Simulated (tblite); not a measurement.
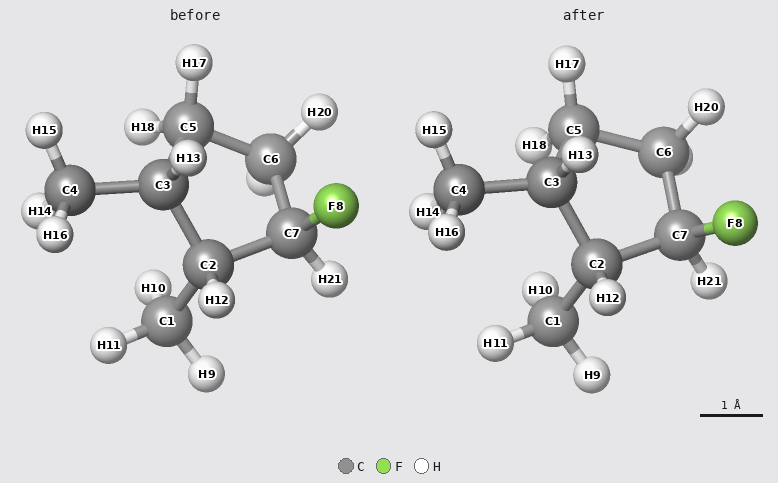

The structure of C$_{7}$H$_{13}$F before (left) and after (right) a relaxation, at one scale.

A ball-and-stick model, seen at a tilt.

Method: GFN2-xTB geometry optimisation, gas phase in tblite. 

> What changed between the two?

The energy falls by 0.080 eV in 65 geometry steps. The atom that moves furthest after the best rigid fit is an H atom (0.48 Å). By element the largest moves are H 0.48 Å, F 0.34 Å, C 0.16 Å. Near-neighbour distances that change, for instance: C–H 1.110 → 1.093 Å, C–F 1.371 → 1.386 Å, C–C 1.524 → 1.535 Å, C–H 1.089 → 1.095 Å. Bond angles that change, for instance: C–C–H 110.9° → 108.3°, C–C–C 104.7° → 106.8°, F–C–H 107.1° → 105.0°. Groups turn about C–C by about 20°, C–C by about 20°.

The GFN2-xTB geometry optimisation behind this (21 atoms in its input) took 0.69 s of wall time on one thread of Arm Neoverse N1, with a peak memory of 0.18 GiB. The host was shared with other jobs.
